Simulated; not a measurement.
# C2H4AlN: molecular dynamics, part 2 of 2

Aim: follow the molecule's vibrations and see whether its bonds hold. The start is relaxed first. Runs: 150 steps of 0.5 fs under a Nosé-Hoover thermostat at 300 K; 150 steps of 0.5 fs under a Nosé-Hoover thermostat at 400 K. SMILES of the start: N=C=[CH][AlH2].

RKS r2SCAN-D4/6-31G*. Earlier steps stand in the parts before.

## 9. Frames and traces

One step in 8; energies are changes from step 0:

```
time (fs)  T (K)  potential energy change (meV/atom)  conserved energy change (meV/atom)
      0.0    400                                 0.0                                0.00
      4.0    374                                 2.5                                0.03
      8.0    275                                12.2                                0.11
     12.0    251                                14.6                                0.10
     16.0    420                                -1.8                                0.00
     20.0    468                                -6.3                                0.05
     24.0    355                                 4.8                                0.11
     28.0    215                                18.5                                0.13
     32.0    327                                 7.5                                0.00
     36.0    387                                 1.9                                0.00
     40.0    286                                11.8                                0.11
     44.0    225                                18.0                                0.11
     48.0    353                                 5.6                                0.01
     52.0    386                                 2.7                                0.05
     56.0    333                                 8.2                                0.12
     60.0    272                                14.4                                0.11
     64.0    306                                11.2                                0.01
     68.0    294                                12.7                                0.02
     72.0    315                                11.0                                0.10
     75.0    430                                 0.2                                0.02
```

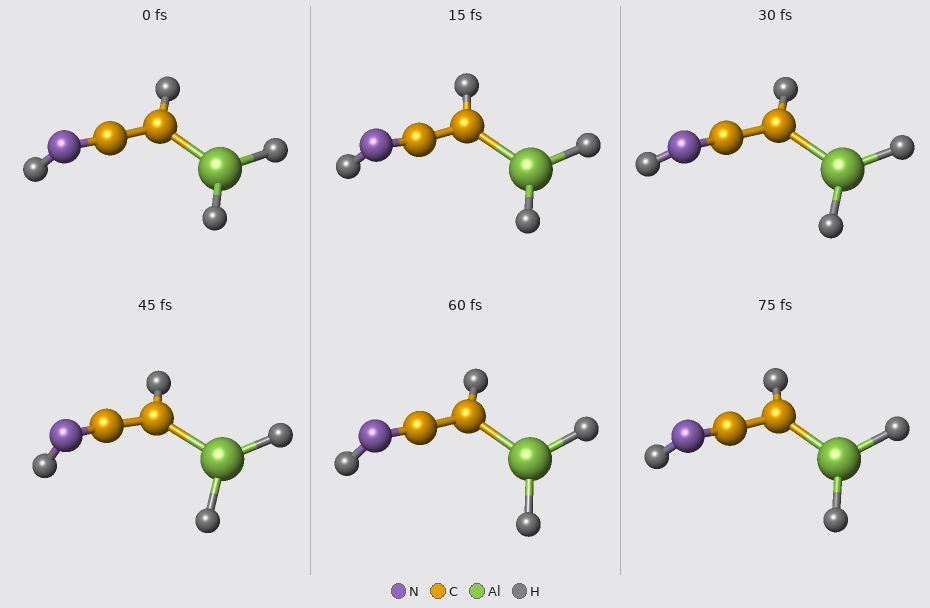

The system at six times, viewed from a chosen angle. Sticks join atoms within a bonding distance in each frame.

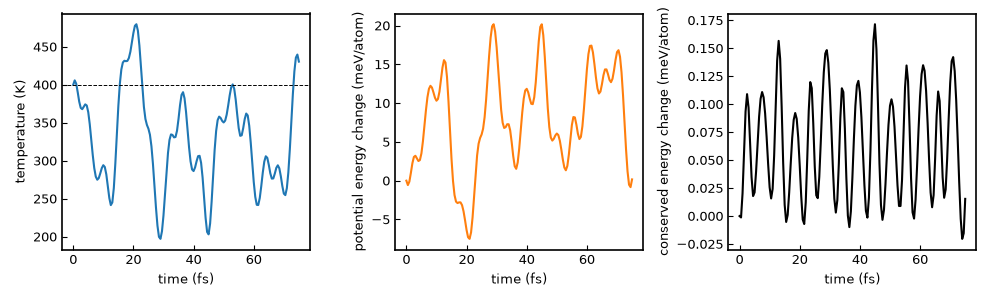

Time series of the run, each on its own scale. The dashed line is the set temperature.

## 10. Frames from the trajectory

Positions (Å) and forces (eV/Å):

```xyz
8
time_fs=9.5 T=290 dE=0.0856
N    -0.053    2.262   -0.260   -0.063    0.660   -1.328
C     0.287    1.112   -0.038   -0.240    0.350    0.601
C     0.612   -0.072    0.389    1.127   -0.057    1.155
Al   -0.545   -1.530    0.135   -0.706   -0.228   -0.337
H     0.331    2.522   -1.180   -0.209    0.658    0.184
H     1.451    0.049    1.126   -0.447   -0.719   -0.693
H    -1.975   -1.419   -0.637    0.484    0.061    0.175
H     0.008   -2.834    0.751    0.053   -0.726    0.243
8
time_fs=19.0 T=443 dE=-0.0316
N    -0.074    2.274   -0.265    0.127   -0.294   -0.302
C     0.316    1.122   -0.057   -0.315    2.474   -0.169
C     0.648   -0.041    0.401    1.060   -2.127    1.159
Al   -0.560   -1.555    0.133    0.613   -0.458    0.734
H     0.258    2.795   -1.084   -0.117   -0.312    0.123
H     1.558   -0.070    1.090   -1.193   -0.062   -0.961
H    -1.892   -1.438   -0.705   -0.046    0.121   -0.157
H    -0.206   -2.959    0.946   -0.127    0.659   -0.426
8
time_fs=28.0 T=215 dE=0.1477
N    -0.099    2.300   -0.290    0.120   -0.392    0.670
C     0.347    1.187   -0.051    0.831   -2.204    1.002
C     0.666   -0.085    0.413    0.021    1.672   -0.671
Al   -0.561   -1.582    0.144   -0.200    1.328   -0.568
H     0.123    2.978   -1.010    0.080   -0.465   -0.286
H     1.639   -0.284    0.975   -1.299    0.770   -0.672
H    -1.813   -1.376   -0.848    0.192   -0.021    0.107
H    -0.438   -2.873    0.969    0.255   -0.689    0.417
8
time_fs=37.5 T=364 dE=0.0331
N    -0.109    2.281   -0.274    0.712   -0.472    0.412
C     0.401    1.183   -0.006   -1.861    1.865   -1.293
C     0.630   -0.046    0.357    1.558   -1.636    1.085
Al   -0.563   -1.585    0.151   -0.103    0.342   -0.009
H     0.062    2.790   -1.146    0.125   -0.430    0.188
H     1.611   -0.166    0.876   -0.617   -0.082   -0.144
H    -1.658   -1.318   -0.995    0.027   -0.230    0.187
H    -0.525   -2.947    1.081    0.159    0.643   -0.425
8
time_fs=47.0 T=314 dE=0.0746
N    -0.098    2.274   -0.246   -0.323    1.624   -1.343
C     0.372    1.187   -0.002   -0.335   -2.413    0.757
C     0.642   -0.059    0.332    0.280   -0.091    0.496
Al   -0.566   -1.566    0.152    0.241    0.983   -0.473
H     0.072    2.434   -1.249   -0.129    0.832    0.137
H     1.567   -0.133    0.887    0.486   -0.328    0.156
H    -1.563   -1.415   -1.054   -0.330   -0.088   -0.126
H    -0.467   -2.811    1.061    0.111   -0.518    0.396
8
time_fs=56.0 T=333 dE=0.0653
N    -0.089    2.304   -0.268    0.478   -2.838    0.545
C     0.300    1.130    0.015    0.331    1.468   -0.585
C     0.697   -0.104    0.359   -2.430    1.673   -1.031
Al   -0.564   -1.530    0.143   -0.183   -0.887   -0.094
H     0.040    2.576   -1.250    0.135   -0.002    0.259
H     1.594   -0.283    0.864    1.577   -0.005    0.800
H    -1.622   -1.595   -1.095    0.226    0.171    0.464
H    -0.351   -2.811    1.145   -0.134    0.419   -0.357
8
time_fs=65.5 T=284 dE=0.1088
N    -0.069    2.232   -0.274   -1.129    1.383    0.501
C     0.262    1.111    0.012    1.767   -0.482   -0.365
C     0.697   -0.076    0.378   -2.433   -0.201   -0.988
Al   -0.563   -1.508    0.131    0.726   -0.235    0.520
H     0.088    2.782   -1.104    0.110   -0.324   -0.312
H     1.637   -0.224    0.808    1.473   -0.031    0.910
H    -1.661   -1.645   -0.953   -0.481    0.242   -0.413
H    -0.292   -2.701    1.121   -0.034   -0.352    0.146
8
time_fs=75.0 T=430 dE=0.0013
N    -0.101    2.214   -0.254   -0.568    2.273   -0.622
C     0.320    1.113   -0.030    0.338   -1.586    0.439
C     0.655   -0.089    0.391   -0.039    0.620   -0.596
Al   -0.549   -1.502    0.130   -0.793   -0.988    0.004
H     0.212    2.694   -1.096   -0.197    0.056   -0.089
H     1.600   -0.036    0.886    0.704   -0.551    0.682
H    -1.846   -1.479   -0.893    0.639    0.156    0.411
H    -0.290   -2.753    1.107   -0.085    0.021   -0.229
```

On run 2: Against a set 400 K the second half averages 315 K with a spread of 54 K; 10 meV/atom has gone into potential energy, and a thermostat that acts over some 100 fs has not made it up in 75 fs. The conserved energy strays from its start by at most 0.17 meV/atom, 0.5 % of the mean kinetic energy, so a step of 0.5 fs is short enough over this time. The bonding pattern survives the run.

## 11. Summary of results

What follows sums up all 2 parts.

| quantity | value |
| --- | --- |
| relaxation of the start | 9 moves, 0.180 eV lower |
| run 1: length | 150 steps of 0.5 fs |
| run 1: temperature, first and last step | 300 and 207 K |
| run 1: temperature, second half | mean 190 K, from 118 to 276 K |
| run 1: potential energy, second half | +21 meV/atom from this run's first step |
| run 1: largest change of the conserved energy | 0.12 meV/atom |
| run 1: bonds formed or broken | 0 |
| run 2: length | 150 steps of 0.5 fs |
| run 2: temperature, first and last step | 400 and 430 K |
| run 2: temperature, second half | mean 315 K, from 203 to 440 K |
| run 2: potential energy, second half | +10 meV/atom from this run's first step |
| run 2: largest change of the conserved energy | 0.17 meV/atom |
| run 2: bonds formed or broken | 0 |

Mean temperatures of the second halves: 190 K, 315 K. No bond formed or broke in any run. Averages from a run of 75 fs with 8 atoms are rough. The nuclei move classically, without zero-point motion, which matters most for hydrogen.

Wall times with 8 atoms in the input: r2SCAN-D4/6-31G* relaxation, 34 s; r2SCAN-D4/6-31G* dynamics (2 runs), 6 min each. They ran on one thread of Arm Neoverse V1. Launch command: `dft run input.yaml --threads 1 --pin off --max-ram 2048MiB --backend cpu --events-out ev --progress --plain --runs-dir out`. This isn't a like-for-like benchmark. The hosts were shared with other jobs. The program was a development build.
